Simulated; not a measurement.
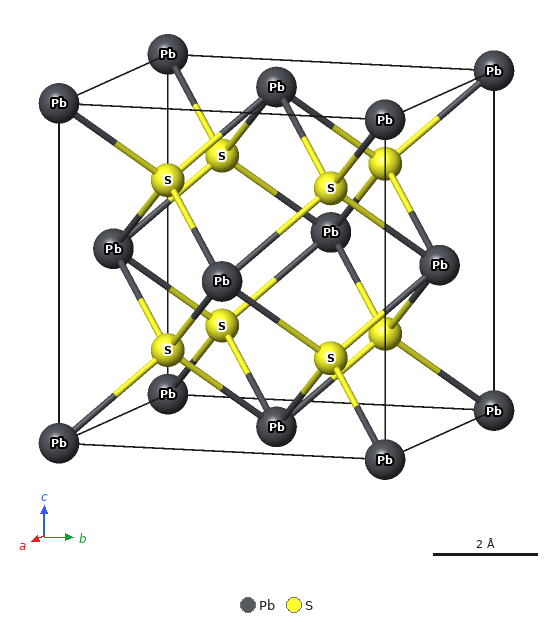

Fig. 1: The structure (ball-and-stick view of the cell 4 times as large as that of the calculation, set on its symmetry axes, seen slightly off an axis). Near neighbours in the crystal (not all of them lie inside the picture): Pb has 8 S at 2.89 Å; S has 4 Pb at 2.89 Å.

# Single-point calculation, with input and output: PbS$_{2}$

The run: single-point calculation of PbS$_{2}$ (Fm-3m, 3 atoms in the cell). Method and program: DFT PBE, spin-orbit coupling, plane waves, PAW.

Input file
```yaml
crystal:
  lattice:
    - [0.0, 3.3347642003, 3.3347642003]
    - [3.3347642003, 0.0, 3.3347642003]
    - [3.3347642003, 3.3347642003, 0.0]
  atoms:
    - { symbol: Pb, position: [0.0, 0.0, 0.0] }
    - { symbol: S, position: [0.25, 0.25, 0.25] }
    - { symbol: S, position: [0.75, 0.75, 0.75] }
basis:
  ecutwfc: 420
kpoints:
  mp_grid: { grid: [4, 4, 4] }
hamiltonian:
  xc: pbe
scf:
  occupations: { method: gaussian, width: 0.05 }
output:
  forces: true
  stress: true
  eigenvalues: true
magnetization:
  noncollinear: true
  spin_orbit: true
```

Launch command:
```bash
dft run input.yaml --threads 1 --pin off --max-ram 2560MiB --backend cpu --events-out ev --progress --plain --runs-dir out
```

What the program printed
```
Engine: dft, x86_64-unknown-linux-gnu
Pseudopotentials: kind: paw_fr
Pseudopotential: Pb, paw_fr, valence charge 14, recommended cutoff 420 eV (normal), Pb.paw#standard-fr
Pseudopotential: S, paw_fr, valence charge 6, recommended cutoff 420 eV (normal), S.paw#standard-fr
Functional definition: PBE
  parameter kappa = 0.804
  parameter beta = 0.06672455060314922
  exchange = pbe_x(kappa = kappa, mu = beta*pi^2/3)
  correlation = pbe_c(beta = beta)
non-collinear run that drives no moment, with spin-orbit: no starting moment large enough to seed its density (crystal.atoms[].spin), no starting occupations that ask for one, no magnetisation constraint and no magnetic field, so the semilocal B_xc is pinned to zero
Crystal: 3 atoms, lattice volume = 74.170 Å³
Basis set: ecut = 420 eV, 1459 PW (Γ), exchange–correlation on 64×64×64 points (8 copies of the dense FFT grid, shifted against one another)
Bands: 34, of which v1, the nominal top of the filled ones, is band 26 counted from 1 (25 counted from 0)
Symmetry: 48 space group operations + 48 with time reversal
Magnetic group: BNS 225.117 (UNI 1619), of the structure as read, at distance tolerance 4.2e-5 Å
k-points: 8 of 64
Projection manifold: j_resolved (fully-relativistic pseudo-atomic orbitals)
Non-local potential: Pb, projectors of the file, l = 0: 2, l = 1: 4, l = 2: 4, l = 3: 4
Non-local potential: S, projectors of the file, l = 0: 2, l = 1: 4, l = 2: 4
PAW form: soft (Blöchl's): semilocal exchange-correlation on the pseudo side does not see the compensation charge
PAW one-centre angular grid: Pb, 590 points (default); XC on 96 Gauss nodes
PAW one-centre angular grid: S, 110 points (default); XC on 64 Gauss nodes
Initial density: superposition of atomic densities (chi_scale 0.1, normalization cell, long waves kept (reshape's long-wave potential 0.00 eV rms))
Initial wavefunctions: pseudopotential atomic-orbital guess
Functional: x = pbe(κ = 0.804, μ = 0.2195149727645171), c = pbe(β = 0.06672455060314922)
SCF iter   1: F=—  HF=-13748.244361 eV  |F-HF|=—  |Δ(HF+E_count)|=         —  Δρ=2.21e-2  dr2=5.95e-1  dr2_m=0.00e0 (ungated)  ethr=3.10e-3  |M|=0.00e0 ∫|m|=0.00e0 μB  |m|>n=0.0e0 m-floor=0.0e0 τ_xc=0.0e0  β_m=0.30  ⟨swp⟩=7.9  Hψ=736  notcnv=0
preconditioner: auto → none  [insulator: Δε(μ)=0.161 eV  Ē_g=12.818 eV  σ=0.050 eV  W_gap=0.75  n_scr=14 (ndim 8)  ℏωp=22.0 eV  f_vac=0.022  D(μ)=6.36/eV (n_scr^D=64)  ε∞_Penn≈3.9]
SCF iter   2: F=—  HF=-13748.106656 eV  |F-HF|=—  |Δ(HF+E_count)|=   1.38e-1  Δρ=1.12e-2  dr2=8.71e-2  dr2_m=0.00e0 (ungated)  ethr=2.29e-3  |M|=0.00e0 ∫|m|=0.00e0 μB  |m|>n=0.0e0 m-floor=0.0e0 τ_xc=0.0e0  β_m=0.37  ⟨swp⟩=2.9  Hψ=219  notcnv=0  defer=22
preconditioner: auto → Kerker (q_TF=auto, 2.291 Å⁻¹)  [metal: Δε(μ)=0.045 eV  Ē_g=12.926 eV  σ=0.050 eV  W_gap=0.47  n_scr=14 (ndim 8)  ℏωp=22.0 eV  f_vac=0.032  D(μ)=10.66/eV (n_scr^D=168)]
spin=Noncollinear: Kerker preconditioning applied to the charge; magnetization (m_x, m_y, m_z) channels mix plain (no charge-response kernel on spin).
SCF iter   3: F=—  HF=-13748.103478 eV  |F-HF|=—  |Δ(HF+E_count)|=   3.18e-3  Δρ=6.49e-3  dr2=2.73e-2  dr2_m=0.00e0 (ungated)  ethr=3.35e-4  |M|=0.00e0 ∫|m|=0.00e0 μB  |m|>n=0.0e0 m-floor=0.0e0 τ_xc=0.0e0  β_m=0.69  ⟨swp⟩=2.1  Hψ=182  notcnv=0  defer=22
SCF iter   4: F=—  HF=-13748.104810 eV  |F-HF|=—  |Δ(HF+E_count)|=   1.33e-3  Δρ=1.78e-3  dr2=5.10e-3  dr2_m=0.00e0 (ungated)  ethr=1.05e-4  |M|=0.00e0 ∫|m|=0.00e0 μB  |m|>n=0.0e0 m-floor=0.0e0 τ_xc=0.0e0  β_m=0.84  ⟨swp⟩=2.5  Hψ=236  notcnv=0  defer=22
SCF iter   5: F=—  HF=-13748.105955 eV  |F-HF|=—  |Δ(HF+E_count)|=   1.15e-3  Δρ=1.23e-3  dr2=2.56e-3  dr2_m=0.00e0 (ungated)  ethr=1.96e-5  |M|=0.00e0 ∫|m|=0.00e0 μB  |m|>n=0.0e0 m-floor=0.0e0 τ_xc=0.0e0  β_m=0.80  ⟨swp⟩=2.2  Hψ=230  notcnv=0  defer=22
SCF iter   6: F=—  HF=-13748.105575 eV  |F-HF|=—  |Δ(HF+E_count)|=   3.80e-4  Δρ=5.10e-4  dr2=4.49e-4  dr2_m=0.00e0 (ungated)  ethr=9.84e-6  |M|=0.00e0 ∫|m|=0.00e0 μB  |m|>n=0.0e0 m-floor=0.0e0 τ_xc=0.0e0  β_m=0.90  ⟨swp⟩=1.2  Hψ=170  notcnv=0  defer=22
SCF iter   7: F=—  HF=-13748.105733 eV  |F-HF|=—  |Δ(HF+E_count)|=   1.58e-4  Δρ=7.30e-5  dr2=8.13e-6  dr2_m=0.00e0 (ungated)  ethr=1.73e-6  |M|=0.00e0 ∫|m|=0.00e0 μB  |m|>n=0.0e0 m-floor=0.0e0 τ_xc=0.0e0  β_m=0.95  ⟨swp⟩=2.4  Hψ=197  notcnv=0  defer=22
SCF iter   8: F=—  HF=-13748.105807 eV  |F-HF|=—  |Δ(HF+E_count)|=   7.39e-5  Δρ=1.75e-5  dr2=3.31e-7  dr2_m=0.00e0 (ungated)  ethr=3.13e-8  |M|=0.00e0 ∫|m|=0.00e0 μB  |m|>n=0.0e0 m-floor=0.0e0 τ_xc=0.0e0  β_m=0.98  ⟨swp⟩=2.2  Hψ=197  notcnv=0  defer=22
SCF iter   9: F=-13748.105810 eV  HF=-13748.105810 eV  |F-HF|=3.63e-8  |Δ(HF+E_count)|=   2.68e-6  Δρ=3.58e-6  dr2=1.28e-8  dr2_m=0.00e0 (ungated)  ethr=3.85e-10  |M|=0.00e0 ∫|m|=0.00e0 μB  |m|>n=0.0e0 m-floor=0.0e0 τ_xc=0.0e0  ⟨swp⟩=12.1  Hψ=720  notcnv=0
SCF 1 converged in 9 iterations: F = -13748.105810 eV  dr2 = 1.28e-8
  greatest PAW one-centre occupation: 0.980 electrons in one spin orbital (limit 2), on the Pb atom at site 0 (counted from 0), in its partial waves of l = 2
SCF converged after 9 iterations
Magnetization: |M| = 0.0000 μB,  M = (+0.0000, +0.0000, +0.0000) μB
Absolute magnetization: 0.0000 μB (∫|m|)
  site 0: m = (+0.0000, +0.0000, +0.0000) μB, |m| = 0.0000 μB  (R = 1.19 Å)
  site 1: m = (+0.0000, +0.0000, +0.0000) μB, |m| = 0.0000 μB  (R = 1.19 Å)
  site 2: m = (+0.0000, +0.0000, +0.0000) μB, |m| = 0.0000 μB  (R = 1.19 Å)
Free energy (F): -13748.105810 eV
Harris-Foulkes:  -13748.105810 eV  (|F-HF|=3.63e-8)
Internal energy: -13748.090515 eV  (E = F + TS)
E sigma→0 (E₀):  -13748.098162 eV
Entropy (-TS):   -0.015295 eV (-5.098 meV/atom)
Fermi energy:    6.602830 eV
--- Per-component energies (eV) ---
  E_band       = -70.393050
  E_kinetic    = 499.677659
  E_local      = -1463.243552  (includes V_loc(G=0)·N_el)
  E_nonlocal   = 409.622056
  E_hartree    = 567.469532
  E_xc         = -412.290549
  E_vxc        = -303.926861  (∫ρ·V_xc dr)
  E_paw        = -11647.311609  (= ΣΔE_a)
  E_vpaw       = -347.462931  (= ΣTr[D̂ρ^β])
  E_aug_tail   = 0.000051  (compensation charges beyond the density's cutoff)
  E_ewald      = -1702.014104
  E_smearing   = -0.015295  (= −TS)
  E_closure    = -0.000000  (closes the sum)
  Σ components = -13748.105810   (vs F -13748.105810, Δ=0.00e0)
--- Forces (eV/Å), atoms counted from 1 ---
  atom   1  Pb     0.00000000    -0.00000000     0.00000000
  atom   2  S      0.00000000    -0.00000000    -0.00000000
  atom   3  S      0.00000000    -0.00000000     0.00000000
  max |Σ_I F_I| component: 1.67e-16 eV/Å
--- Stress (GPa, compression-positive) ---
        2.044514       0.000000       0.000000
        0.000000       2.044514      -0.000000
        0.000000       0.000000       2.044514
  P = ⅓ Tr σ = 2.0445 GPa (20.445 kbar)
--- Band table (eV; the first three rows and the last of 8) ---
  k-point 0: bands = ["-10.9985", "-10.9985", "-10.9985", "-10.9985", "-8.4750", "-8.4750", "-8.4289", "-8.4289", "-8.4289", "-8.4289", "-6.9089", "-6.9089", "-4.0543", "-4.0543", "2.0623", "2.0623", "4.3206", "4.3206", "4.3289", "4.3289", "4.3289", "4.3289", "5.0160", "5.0160", "5.6520", "5.6520", "5.6520", "5.6520", "8.5545", "8.5545", "9.6687", "9.6687", "9.6687", "9.6687"]
  k-point 1: bands = ["-11.0009", "-11.0009", "-10.9970", "-10.9970", "-8.4894", "-8.4894", "-8.4420", "-8.4420", "-8.4192", "-8.4192", "-6.4713", "-6.4713", "-4.3016", "-4.3016", "0.6304", "0.6304", "3.8571", "3.8571", "4.0901", "4.0901", "4.1532", "4.1532", "5.1805", "5.1805", "5.3292", "5.3292", "6.9039", "6.9039", "9.3850", "9.3850", "10.5890", "10.5890", "10.7761", "10.7761"]
  k-point 2: bands = ["-11.0041", "-11.0041", "-10.9956", "-10.9956", "-8.5159", "-8.5159", "-8.4475", "-8.4475", "-8.4095", "-8.4095", "-5.3487", "-5.3487", "-5.2840", "-5.2840", "-0.3008", "-0.3008", "3.6163", "3.6163", "4.0305", "4.0305", "4.0832", "4.0832", "5.0019", "5.0019", "5.0193", "5.0193", "7.4350", "7.4350", "10.6216", "10.6216", "11.9681", "11.9681", "12.9068", "12.9068"]
  k-point 7: bands = ["-11.0069", "-11.0069", "-10.9928", "-10.9928", "-8.5141", "-8.5141", "-8.4506", "-8.4506", "-8.4172", "-8.4172", "-5.0274", "-5.0274", "-5.0248", "-5.0248", "-1.6311", "-1.6311", "2.1731", "2.1731", "4.1191", "4.1191", "4.3243", "4.3243", "6.3167", "6.3167", "6.8708", "6.8708", "6.9926", "6.9926", "10.6257", "10.6257", "11.9038", "11.9038", "12.4945", "12.4945"]
```

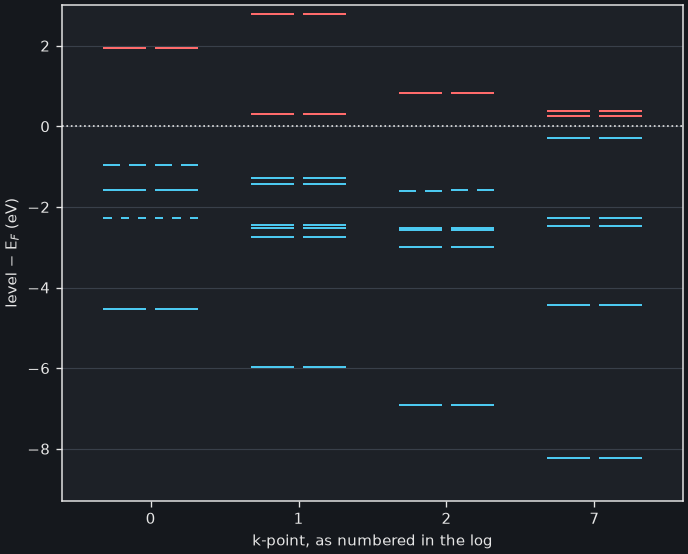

Fig. 2: Kohn–Sham levels near the Fermi level (dotted) at the few k-points that the log prints; levels within 0.02 eV of each other stand side by side. The system is metallic on the full mesh.

Summary

| quantity | value |
| --- | --- |
| outcome | converged |
| space group (tolerance 0.01 Å) | Fm-3m (225) |
| electrons treated | 26 |
| free energy | −13748.1058 eV |
| Fermi energy | 6.603 eV |
| gap on the k-point mesh | none (metallic) |
| net moment of the cell | 0.00 μB |
| integrated absolute moment | 0.00 μB |
| pressure | 2.04 GPa |
| largest force (length of the vector) | under 0.001 eV/Å |
| hardware | 1 thread of Intel Xeon @ 2.50GHz (Skylake/Cascade Lake), 64 GiB of memory available, shared host |
| wall time | 4.5 s |
| peak memory | 0.49 GiB |
